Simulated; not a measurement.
# How the atoms of PbI₂ vibrate

PbI₂, cubic, space group Fm3̄m (No. 225). Drawn are two of the zone-centre modes. The arrows give direction and relative size of each atom's displacement. Modes computed with PBEsol by linear response (a plane-wave cutoff of 420 eV and 8 × 8 × 8 k-points), at the computed lattice constants.

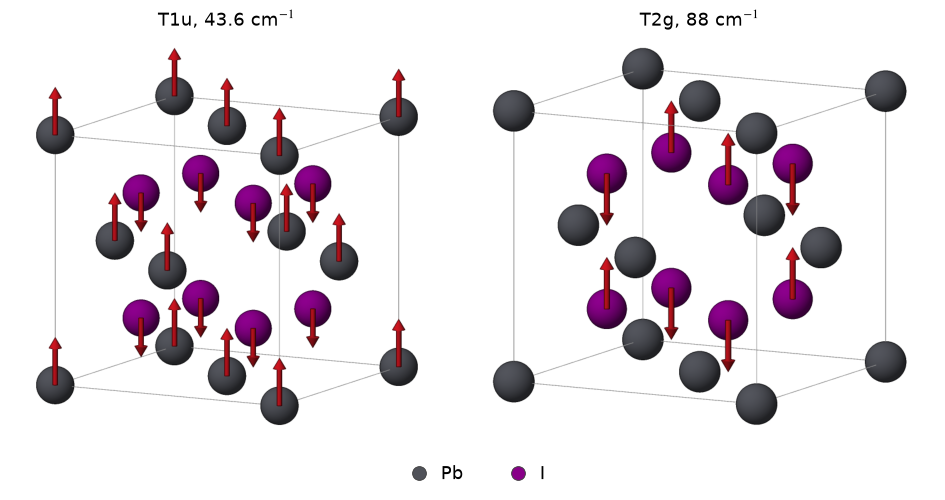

The T1u mode at 43.6 cm⁻¹ is threefold, so the motion can also point elsewhere; in it Pb has 55 % of the kinetic energy. The T2g mode at 88 cm⁻¹ is threefold, so the motion can also point elsewhere; in it only I atoms move. It is seen in Raman scattering. For polar vibrations these are the transverse frequencies; the longitudinal partner, which the crystal's own electric field lifts, lies higher.

Away from the zone centre this structure has imaginary frequencies with PBEsol, so it isn't stable at this level.

The structure was drawn up for calculations; no measured crystal of this kind stands behind it.

Cost of the run (DFPT phonons and Raman tensors, PBEsol, PbI2, 3 atoms, k-mesh 8×8×8, cutoff 420 eV): 6.2 min of wall time on 4 threads of Arm Neoverse V1, shared host.
